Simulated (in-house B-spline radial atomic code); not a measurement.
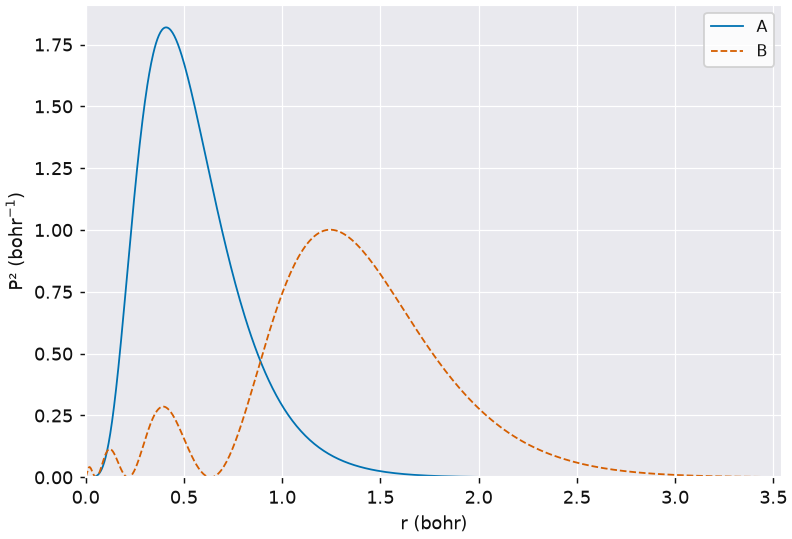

Kr⁶⁺ (Z = 36, 30 electrons); electrons: [Ar] 3d10 4s2. Level of theory: scalar-relativistic (spin-free one-electron X2C) PBE, spin-polarised, spherical fractional occupations, Fermi nucleus, basis-set limit. Computed with an in-house B-spline radial code. Radial functions and radii carry no picture-change correction.

```
Z = 36
electrons = 30.0
configuration = [Ar] 3d10 4s2
hamiltonian = x2c
method = pbe,pbe
spin_polarised = True
nucleus = fermi
rms_radius = 4.1884
mass_number = 84
atomic_mass = 83.91149772708
speed_of_light = 137.035999084
```

The run was one of a batch (task.json lists them), launched with:
```bash
python run_scf.py task.json out
```

The plot shows the radial probability densities P² of 3d and 4s.

Question: Which curve belongs to which orbital?

Answer: A is 3d; B is 4s. 3d: outer maximum at 0.410 bohr, ⟨r⟩ = 0.548 bohr, 0 nodes, eigenvalue −173.4 eV; 4s: outer maximum at 1.24 bohr, ⟨r⟩ = 1.36 bohr, 3 nodes, eigenvalue −102.3 eV.

Timing: the run behind this needed 0.23 s of wall time on one thread (processor not recorded).
